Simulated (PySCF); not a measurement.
# CH₅B₂FO: NMR shifts at several levels of theory

How much do the NMR shifts of CH₅B₂FO (`CBOBF`) depend on the level of theory, and what does each level cost?

Programs: PySCF 2.14.0, with density-fitted response routines of our own. Each step states its level of theory. These are calculated values for one molecule in the gas phase, unless marked as measured. Atoms count from 0, in the outputs and in this text.

## 1. Starting geometry

10 atoms, charge 0, multiplicity 1; geometry from: GFN2-xTB. The atoms were then displaced at random by about 0.01 Å, so the start is not that level's minimum.

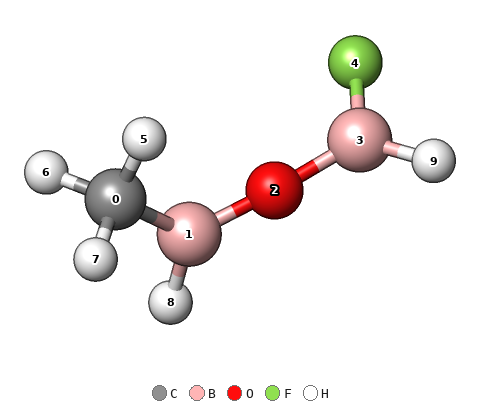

The starting geometry (carbon grey, boron pink, oxygen red, fluorine green, hydrogen white), atoms numbered.

## 2. Relaxing the molecule at PBE0-D3(BJ)/def2-SVP

Job settings and geometry (Å):

```
{"job": {"xc": "PBE0", "basis": "def2-SVP", "d3": "d3bj", "grid": 1, "shake": 0.01, "kind": "geom"}, "charge": 0, "multiplicity": 1}
C     -1.575250     0.206940    -0.175780
B     -0.379380    -0.619830     0.375650
O      0.839140    -0.196970     0.226160
B      2.099170     0.212340    -0.014210
F      2.650900    -0.194910    -1.157560
H     -1.292290     1.178060    -0.631310
H     -2.129060    -0.337530    -0.932460
H     -2.294870     0.456670     0.605370
H     -0.552540    -1.627690     0.967900
H      2.684620     0.902000     0.715180
```

Launch:

```
$ OMP_NUM_THREADS=1 python probes_run.py task.json out
```

One launch serves the whole session: the jobs run in the order shown.

The log of the run:

```text
step   0  E = -265.53200781  max force = 0.058020
step   1  E = -265.53648380  max force = 0.010234
step   2  E = -265.53635421  max force = 0.007102
step   3  E = -265.53682387  max force = 0.002244
step   4  E = -265.53689529  max force = 0.002168
step   5  E = -265.53695592  max force = 0.002688
step   6  E = -265.53700751  max force = 0.001589
step   7  E = -265.53704105  max force = 0.000858
step   8  E = -265.53706611  max force = 0.001084
step   9  E = -265.53692029  max force = 0.002667
step  10  E = -265.53706999  max force = 0.001092
step  11  E = -265.53710675  max force = 0.000673
step  12  E = -265.53710735  max force = 0.000639
step  13  E = -265.53711025  max force = 0.000668
step  14  E = -265.53711302  max force = 0.000678
step  15  E = -265.53711548  max force = 0.000653
step  16  E = -265.53711759  max force = 0.000600
step  17  E = -265.53711907  max force = 0.000535
step  18  E = -265.53711952  max force = 0.000498
step  19  E = -265.53711965  max force = 0.000477
step  20  E = -265.53711967  max force = 0.000469
step  21  E = -265.53711968  max force = 0.000465
step  22  E = -265.53711968  max force = 0.000463
step  23  E = -265.53711968  max force = 0.000460
step  24  E = -265.53711968  max force = 0.000457
step  25  E = -265.53711967  max force = 0.000456
step  26  E = -265.53711966  max force = 0.000453
step  27  E = -265.53711965  max force = 0.000451
step  28  E = -265.53711964  max force = 0.000449
optimisation converged
```

It took 65 s on 1 thread of Arm Neoverse V1, shared host; peak memory 0.38 GiB.

Along the way: (the energy doesn't fall at every step)

```tsv
step	energy from step 0 (eV)	largest force component (eV/Å)
0	0.0000	2.9835
1	-0.1218	0.5263
2	-0.1183	0.3652
3	-0.1311	0.1154
4	-0.1330	0.1115
5	-0.1346	0.1382
6	-0.1360	0.0817
7	-0.1370	0.0441
8	-0.1376	0.0557
9	-0.1337	0.1371
10	-0.1377	0.0562
11	-0.1387	0.0346
12	-0.1388	0.0329
13	-0.1388	0.0343
14	-0.1389	0.0349
15	-0.1390	0.0336
16	-0.1390	0.0309
17	-0.1391	0.0275
18	-0.1391	0.0256
19	-0.1391	0.0245
20	-0.1391	0.0241
21	-0.1391	0.0239
22	-0.1391	0.0238
23	-0.1391	0.0237
24	-0.1391	0.0235
25	-0.1391	0.0234
26	-0.1391	0.0233
27	-0.1391	0.0232
28	-0.1391	0.0231
```

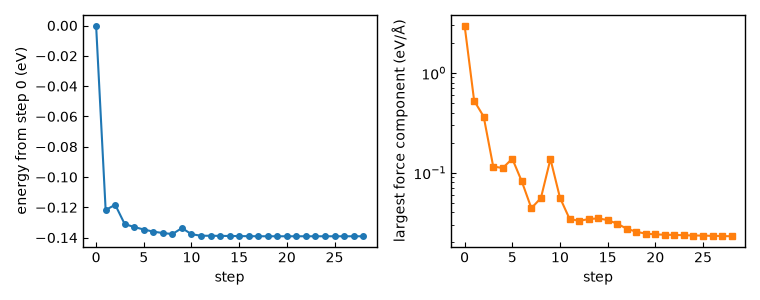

Energy and force, step by step.

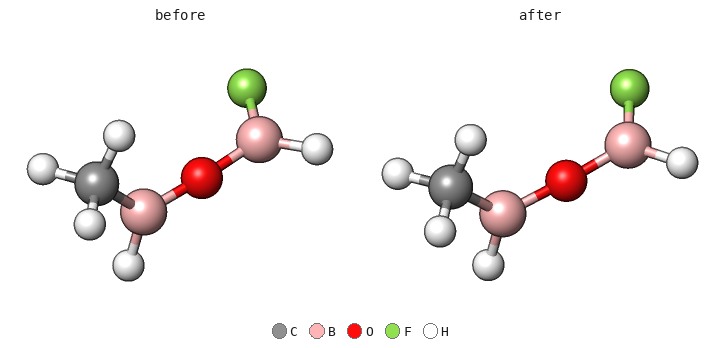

Before and after, at one scale.

Distances of close pairs at the start and the end, largest changes first:

```tsv
bond	before (Å)	after (Å)	change (Å)
B1–O2	1.298	1.347	+0.048
B3–H9	1.162	1.205	+0.043
B1–H8	1.182	1.213	+0.032
C0–H6	1.084	1.104	+0.019
O2–B3	1.346	1.330	-0.016
C0–H7	1.091	1.104	+0.012
C0–H5	1.109	1.099	-0.010
C0–B1	1.555	1.563	+0.008
```

The end geometry stands in the next job.

```tsv
at the end point	value
point group (found at 0.08 Å tolerance)	C1
rotational constants (GHz, main isotopes)	16.856, 2.290, 2.191
dipole moment (D)	1.36
```

## 3. Shielding tensors: PBE0/6-31G*

Job settings and geometry (Å):

```
{"job": {"kind": "nmr", "xc": "PBE0", "basis": "6-31G*", "pop": true}, "charge": 0, "multiplicity": 1}
C     -1.586990     0.037528    -0.289185
B     -0.335574    -0.695124     0.294586
O      0.892172    -0.144748     0.233614
B      2.061917     0.480358     0.133340
F      2.797160     0.291301    -0.952714
H     -1.364962     1.013971    -0.743001
H     -2.070361    -0.606687    -1.043742
H     -2.341170     0.172529     0.505025
H     -0.416003    -1.784019     0.823929
H      2.469738     1.207414     1.003294
```

Level: GIAO PBE0/6-31G* NMR shielding, non-relativistic, gas phase.

The log of the run:

```text
coarse grid: 8536 points
cycle   1  E = -265.6431903475  dE =  4.291e-01  |g| = 7.343e-01  |ddm| = 2.768e+00
cycle   2  E = -265.5415733804  dE =  1.016e-01  |g| = 1.054e+00  |ddm| = 1.163e+00
cycle   3  E = -265.7430103596  dE = -2.014e-01  |g| = 1.016e-01  |ddm| = 7.148e-01
cycle   4  E = -265.7449269831  dE = -1.917e-03  |g| = 3.518e-02  |ddm| = 8.825e-02
cycle   5  E = -265.7451367508  dE = -2.098e-04  |g| = 1.013e-02  |ddm| = 2.536e-02
cycle   6  E = -265.7451564771  dE = -1.973e-05  |g| = 1.734e-03  |ddm| = 7.928e-03
cycle   7  E = -265.7451571590  dE = -6.819e-07  |g| = 2.284e-04  |ddm| = 1.517e-03
final grid: 83296 points
cycle   8  E = -265.7213897145  dE = -2.019e-05  |g| = 6.953e-03  |ddm| = 1.593e-02
cycle   9  E = -265.7213806935  dE =  9.021e-06  |g| = 9.885e-03  |ddm| = 1.162e-02
cycle  10  E = -265.7214004605  dE = -1.977e-05  |g| = 1.110e-03  |ddm| = 6.685e-03
cycle  11  E = -265.7214007338  dE = -2.733e-07  |g| = 1.548e-04  |ddm| = 9.251e-04
cycle  12  E = -265.7214007383  dE = -4.518e-09  |g| = 4.907e-05  |ddm| = 1.521e-04
cycle  13  E = -265.7214007387  dE = -3.657e-10  |g| = 2.108e-05  |ddm| = 4.516e-05
converged SCF energy = -265.7214007387

GIAO shielding tensors (ppm)
atom      isotropic    diamagn.    paramagn.     s11        s22        s33       span
  0 C      184.782     252.019     -67.237    168.446    186.186    199.716     31.270
  1 B       68.546     196.050    -127.505     14.566     81.138    109.933     95.367
  2 O       94.133     386.021    -291.888     34.103     86.108    162.187    128.084
  3 B       93.623     198.708    -105.086     85.164     91.549    104.154     18.989
  4 F      259.603     464.575    -204.972    101.860    285.531    391.419    289.560
  5 H       31.608      30.951       0.657     28.083     30.450     36.290      8.206
  6 H       31.183      29.415       1.769     28.346     28.953     36.252      7.906
  7 H       31.201      29.393       1.809     28.359     28.980     36.264      7.904
  8 H       26.205      29.417      -3.211     24.894     25.164     28.558      3.664
  9 H       27.310      29.150      -1.840     24.984     26.538     30.409      5.426
```

It took 4.8 s on 1 thread of Arm Neoverse V1, shared host; peak memory 0.43 GiB.

The references, computed at this level on geometries of the same kind, shield at (ppm): ¹H TMS 31.96, ¹³C TMS 194.1, ¹⁹F CFCl3 198.9, ¹⁷O H2O 324.2, ¹¹B BF3·OEt2 112.3. Their shielding less the atom's gives the shift. The references are single molecules in the gas phase, so shifts against H2O, NH3, PH3, H3PO4 or CFCl3 are not on the usual liquid scales and can be off by tens of ppm. Atoms listed in one row are averaged.

```tsv
atoms	environment	σ (ppm)	δ (ppm)
C0	methyl carbon bonded to B	184.8	9.4
H8	hydrogen on a boron bonded to C, O	26.21	5.76
H9	hydrogen on a boron bonded to F, O	27.31	4.65
H5, H6, H7	hydrogen on a methyl carbon bonded to B	31.33	0.63
B1	boron bonded to C, O, H	68.5	43.7
B3	boron bonded to F, O, H	93.6	18.6
O2	oxygen bonded to 2 B	94.1	230.0
F4	fluorine bonded to B	259.6	-60.7
```

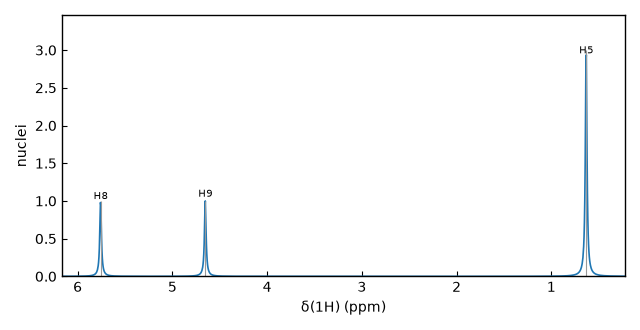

¹H lines at the computed shifts, without couplings. Lines are broadened to a width of 0.02 ppm (Lorentzian).

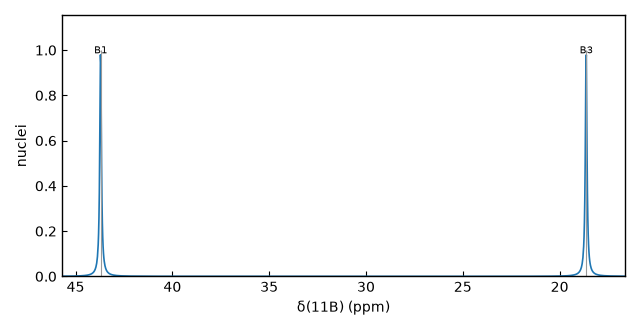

¹¹B lines at the computed shifts, without couplings. Lines are broadened to a width of 0.10 ppm (Lorentzian).

The run also stored atomic charges by several schemes (e):

```tsv
atoms	Mulliken	IAO	Hirshfeld	ESP fit
C0	-0.72	-0.59	-0.17	-0.64
B1	0.35	0.32	0.21	0.57
O2	-0.26	-0.37	-0.16	-0.38
B3	0.41	0.51	0.25	0.52
F4	-0.26	-0.32	-0.13	-0.23
```

ESP fit charges:

```tsv
atom	value (e)
C0	-0.64
B1	0.57
O2	-0.38
B3	0.52
F4	-0.23
H5	0.16
H6	0.16
H7	0.15
H8	-0.17
H9	-0.13
```

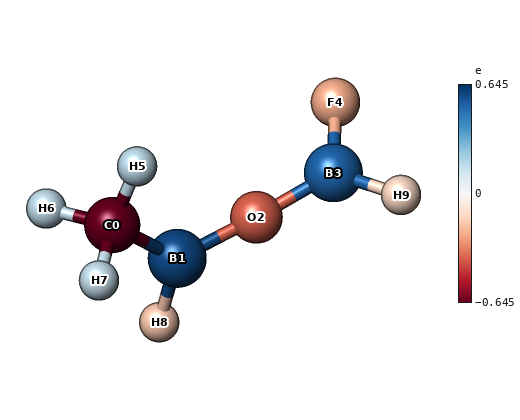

ESP fit charges, as colours on the atoms.

Mayer bond orders: C0–B1 1.00, B1–O2 1.21, O2–B3 1.22, B3–F4 1.17.

## 4. NMR shieldings: PBE0/6-311+G(2d,p)

Settings changed since step 3:

```diff
@@ -1,2 +1,2 @@
-{"job": {"kind": "nmr", "xc": "PBE0", "basis": "6-31G*", "pop": true}, "charge": 0, "multiplicity": 1}
+{"job": {"kind": "nmr", "xc": "PBE0", "basis": "6-311+G(2d,p)", "pop": true}, "charge": 0, "multiplicity": 1}
 C     -1.586990     0.037528    -0.289185
```

Method: GIAO PBE0/6-311+G(2d,p) NMR shielding, non-relativistic, gas phase.

The log of the run:

```text
coarse grid: 8536 points
cycle   1  E = -265.7060187819  dE =  4.410e-01  |g| = 7.601e-01  |ddm| = 3.627e+00
cycle   2  E = -265.5802866395  dE =  1.257e-01  |g| = 1.150e+00  |ddm| = 1.014e+00
cycle   3  E = -265.8066905097  dE = -2.264e-01  |g| = 1.064e-01  |ddm| = 6.174e-01
cycle   4  E = -265.8086092007  dE = -1.919e-03  |g| = 4.626e-02  |ddm| = 8.615e-02
cycle   5  E = -265.8089501213  dE = -3.409e-04  |g| = 1.177e-02  |ddm| = 3.095e-02
cycle   6  E = -265.8089732937  dE = -2.317e-05  |g| = 2.537e-03  |ddm| = 7.326e-03
cycle   7  E = -265.8089745746  dE = -1.281e-06  |g| = 3.227e-04  |ddm| = 2.101e-03
final grid: 83296 points
cycle   8  E = -265.8118503069  dE = -5.286e-05  |g| = 8.815e-03  |ddm| = 5.465e-02
cycle   9  E = -265.8118340772  dE =  1.623e-05  |g| = 1.304e-02  |ddm| = 1.153e-02
cycle  10  E = -265.8118637594  dE = -2.968e-05  |g| = 1.351e-03  |ddm| = 6.750e-03
cycle  11  E = -265.8118641197  dE = -3.603e-07  |g| = 2.706e-04  |ddm| = 1.023e-03
cycle  12  E = -265.8118641367  dE = -1.693e-08  |g| = 5.324e-05  |ddm| = 2.081e-04
cycle  13  E = -265.8118641374  dE = -7.072e-10  |g| = 7.804e-06  |ddm| = 6.644e-05
converged SCF energy = -265.8118641374

GIAO shielding tensors (ppm)
atom      isotropic    diamagn.    paramagn.     s11        s22        s33       span
  0 C      176.615     246.679     -70.064    156.750    177.610    195.485     38.735
  1 B       56.648     187.245    -130.597     -3.432     70.350    103.026    106.457
  2 O       66.123     397.444    -331.321      5.768     56.609    135.993    130.225
  3 B       83.504     197.039    -113.535     73.062     80.812     96.639     23.576
  4 F      254.184     461.697    -207.513    103.978    284.678    373.897    269.919
  5 H       31.204      30.602       0.602     27.929     29.918     35.765      7.836
  6 H       30.786      29.122       1.664     27.844     28.626     35.889      8.044
  7 H       30.790      29.144       1.646     27.837     28.623     35.911      8.075
  8 H       25.883      28.944      -3.061     24.539     24.874     28.236      3.697
  9 H       26.746      28.568      -1.822     24.288     26.240     29.710      5.421
```

Run time: 11 s. Hardware: 1 thread of Arm Neoverse V1, shared host; peak memory 0.72 GiB.

This run: δ C0 9.8, B1 45.8, B3 18.9, O2 260.4, H8 5.63, H9 4.76 ppm.

## 5. Nuclear shieldings: PBE0/def2-SVP

Settings changed since step 4:

```diff
@@ -1,2 +1,2 @@
-{"job": {"kind": "nmr", "xc": "PBE0", "basis": "6-311+G(2d,p)", "pop": true}, "charge": 0, "multiplicity": 1}
+{"job": {"kind": "nmr", "xc": "PBE0", "basis": "def2-SVP", "pop": true}, "charge": 0, "multiplicity": 1}
 C     -1.586990     0.037528    -0.289185
```

With the program's defaults for keys left out, this is: GIAO PBE0/def2-SVP NMR shielding, non-relativistic, gas phase.

The log of the run:

```text
coarse grid: 8536 points
cycle   1  E = -265.3943898691  dE =  4.004e-01  |g| = 7.089e-01  |ddm| = 3.160e+00
cycle   2  E = -265.2935084210  dE =  1.009e-01  |g| = 1.034e+00  |ddm| = 1.279e+00
cycle   3  E = -265.4879936381  dE = -1.945e-01  |g| = 9.699e-02  |ddm| = 7.793e-01
cycle   4  E = -265.4897179580  dE = -1.724e-03  |g| = 3.590e-02  |ddm| = 8.910e-02
cycle   5  E = -265.4899405051  dE = -2.225e-04  |g| = 9.611e-03  |ddm| = 2.640e-02
cycle   6  E = -265.4899580548  dE = -1.755e-05  |g| = 1.789e-03  |ddm| = 8.299e-03
cycle   7  E = -265.4899587978  dE = -7.430e-07  |g| = 1.913e-04  |ddm| = 1.671e-03
final grid: 83296 points
cycle   8  E = -265.5325702351  dE = -2.753e-05  |g| = 7.503e-03  |ddm| = 1.755e-02
cycle   9  E = -265.5325574446  dE =  1.279e-05  |g| = 1.121e-02  |ddm| = 1.276e-02
cycle  10  E = -265.5325821146  dE = -2.467e-05  |g| = 1.076e-03  |ddm| = 7.610e-03
cycle  11  E = -265.5325823816  dE = -2.670e-07  |g| = 1.497e-04  |ddm| = 1.025e-03
cycle  12  E = -265.5325823860  dE = -4.397e-09  |g| = 5.116e-05  |ddm| = 1.716e-04
cycle  13  E = -265.5325823864  dE = -4.509e-10  |g| = 2.029e-05  |ddm| = 5.297e-05
converged SCF energy = -265.5325823864

GIAO shielding tensors (ppm)
atom      isotropic    diamagn.    paramagn.     s11        s22        s33       span
  0 C      184.529     247.124     -62.594    166.501    186.975    200.113     33.613
  1 B       63.811     200.174    -136.363      7.579     75.263    108.590    101.011
  2 O       89.659     380.066    -290.407     24.376     83.342    161.258    136.882
  3 B       90.035     203.745    -113.711     78.879     88.473    102.753     23.874
  4 F      260.701     458.302    -197.601    101.649    283.334    397.122    295.473
  5 H       31.020      31.123      -0.103     27.474     29.660     35.925      8.451
  6 H       30.575      29.003       1.571     27.567     28.194     35.963      8.396
  7 H       30.601      29.006       1.595     27.622     28.243     35.938      8.315
  8 H       25.946      30.079      -4.134     24.664     24.871     28.302      3.638
  9 H       26.991      29.975      -2.984     24.615     26.100     30.258      5.643
```

Wall time 5.3 s (1 thread of Arm Neoverse V1, shared host); peak memory 0.47 GiB.

This run: δ C0 9.2, B1 46.9, B3 20.6, O2 253.4, H8 5.40, H9 4.35 ppm.

## 6. Nuclear shieldings: PBE0/def2-TZVP

Settings changed since step 5:

```diff
@@ -1,2 +1,2 @@
-{"job": {"kind": "nmr", "xc": "PBE0", "basis": "def2-SVP", "pop": true}, "charge": 0, "multiplicity": 1}
+{"job": {"kind": "nmr", "xc": "PBE0", "basis": "def2-TZVP", "pop": true}, "charge": 0, "multiplicity": 1}
 C     -1.586990     0.037528    -0.289185
```

Level: GIAO PBE0/def2-TZVP NMR shielding, non-relativistic, gas phase.

The log of the run:

```text
coarse grid: 8536 points
cycle   1  E = -265.7355416965  dE =  4.365e-01  |g| = 7.685e-01  |ddm| = 3.234e+00
cycle   2  E = -265.6108823172  dE =  1.247e-01  |g| = 1.154e+00  |ddm| = 1.474e+00
cycle   3  E = -265.8371785074  dE = -2.263e-01  |g| = 1.071e-01  |ddm| = 1.024e+00
cycle   4  E = -265.8390905534  dE = -1.912e-03  |g| = 4.747e-02  |ddm| = 8.517e-02
cycle   5  E = -265.8394506848  dE = -3.601e-04  |g| = 1.156e-02  |ddm| = 3.126e-02
cycle   6  E = -265.8394731128  dE = -2.243e-05  |g| = 2.504e-03  |ddm| = 1.063e-02
cycle   7  E = -265.8394743613  dE = -1.249e-06  |g| = 3.287e-04  |ddm| = 1.971e-03
final grid: 83296 points
cycle   8  E = -265.8371539101  dE = -9.701e-05  |g| = 8.165e-03  |ddm| = 1.163e-01
cycle   9  E = -265.8371406135  dE =  1.330e-05  |g| = 1.197e-02  |ddm| = 1.313e-02
cycle  10  E = -265.8371658659  dE = -2.525e-05  |g| = 1.264e-03  |ddm| = 6.498e-03
cycle  11  E = -265.8371661759  dE = -3.099e-07  |g| = 2.924e-04  |ddm| = 9.967e-04
cycle  12  E = -265.8371661945  dE = -1.867e-08  |g| = 5.719e-05  |ddm| = 2.170e-04
cycle  13  E = -265.8371661954  dE = -8.276e-10  |g| = 7.508e-06  |ddm| = 9.079e-05
converged SCF energy = -265.8371661954

GIAO shielding tensors (ppm)
atom      isotropic    diamagn.    paramagn.     s11        s22        s33       span
  0 C      176.885     247.455     -70.570    157.229    177.831    195.595     38.367
  1 B       56.247     199.259    -143.012     -4.401     70.049    103.092    107.492
  2 O       65.753     378.402    -312.650      4.773     54.727    137.758    132.985
  3 B       83.969     202.079    -118.110     73.583     81.197     97.127     23.544
  4 F      251.843     471.123    -219.280     93.069    284.510    377.949    284.880
  5 H       31.168      30.458       0.710     27.916     29.854     35.734      7.818
  6 H       30.779      29.149       1.630     27.821     28.666     35.851      8.030
  7 H       30.786      29.082       1.703     27.820     28.667     35.869      8.049
  8 H       25.844      29.829      -3.984     24.504     24.837     28.193      3.689
  9 H       26.704      28.620      -1.916     24.199     26.303     29.611      5.411
```

Run time: 13 s. Hardware: 1 thread of Arm Neoverse V1, shared host; peak memory 0.87 GiB.

This run: δ C0 9.8, B1 46.4, B3 18.7, O2 266.8, H8 5.64, H9 4.78 ppm.

## 7. Shielding tensors: PBE0/cc-pVDZ

Settings changed since step 6:

```diff
@@ -1,2 +1,2 @@
-{"job": {"kind": "nmr", "xc": "PBE0", "basis": "def2-TZVP", "pop": true}, "charge": 0, "multiplicity": 1}
+{"job": {"kind": "nmr", "xc": "PBE0", "basis": "cc-pVDZ", "pop": true}, "charge": 0, "multiplicity": 1}
 C     -1.586990     0.037528    -0.289185
```

Method: GIAO PBE0/cc-pVDZ NMR shielding, non-relativistic, gas phase.

The log of the run:

```text
coarse grid: 8536 points
cycle   1  E = -265.6320146605  dE =  4.653e-01  |g| = 7.166e-01  |ddm| = 6.032e+00
cycle   2  E = -265.5271239461  dE =  1.049e-01  |g| = 1.051e+00  |ddm| = 2.218e+00
cycle   3  E = -265.7274514665  dE = -2.003e-01  |g| = 1.010e-01  |ddm| = 1.250e+00
cycle   4  E = -265.7293311914  dE = -1.880e-03  |g| = 3.634e-02  |ddm| = 1.657e-01
cycle   5  E = -265.7295555785  dE = -2.244e-04  |g| = 1.020e-02  |ddm| = 4.857e-02
cycle   6  E = -265.7295752111  dE = -1.963e-05  |g| = 1.868e-03  |ddm| = 1.620e-02
cycle   7  E = -265.7295760182  dE = -8.071e-07  |g| = 2.278e-04  |ddm| = 3.219e-03
final grid: 83296 points
cycle   8  E = -265.7357587854  dE = -2.549e-05  |g| = 7.040e-03  |ddm| = 4.458e-02
cycle   9  E = -265.7357493929  dE =  9.392e-06  |g| = 1.004e-02  |ddm| = 2.335e-02
cycle  10  E = -265.7357696776  dE = -2.028e-05  |g| = 1.205e-03  |ddm| = 1.296e-02
cycle  11  E = -265.7357699964  dE = -3.188e-07  |g| = 1.633e-04  |ddm| = 1.967e-03
cycle  12  E = -265.7357700021  dE = -5.704e-09  |g| = 4.406e-05  |ddm| = 3.730e-04
cycle  13  E = -265.7357700024  dE = -3.382e-10  |g| = 1.898e-05  |ddm| = 7.606e-05
converged SCF energy = -265.7357700024

GIAO shielding tensors (ppm)
atom      isotropic    diamagn.    paramagn.     s11        s22        s33       span
  0 C      186.230     246.492     -60.262    168.617    187.375    202.698     34.081
  1 B       67.407     202.491    -135.084     10.931     79.968    111.322    100.390
  2 O       85.375     371.429    -286.055     20.238     78.618    157.267    137.029
  3 B       94.060     205.199    -111.138     82.520     90.758    108.903     26.383
  4 F      256.335     460.097    -203.762     96.752    281.461    390.791    294.039
  5 H       30.946      30.851       0.095     27.576     29.565     35.697      8.121
  6 H       30.523      28.688       1.835     27.605     28.268     35.696      8.091
  7 H       30.551      28.699       1.852     27.659     28.356     35.639      7.979
  8 H       25.747      30.178      -4.432     24.355     24.680     28.206      3.851
  9 H       26.808      30.391      -3.584     24.321     26.151     29.952      5.632
```

It took 5.6 s on 1 thread of Arm Neoverse V1, shared host; peak memory 0.49 GiB.

Key values: δ C0 10.5, B1 46.4, B3 19.8, O2 258.0, H8 5.54, H9 4.48 ppm.

(Part 1 of 2 ends here.)
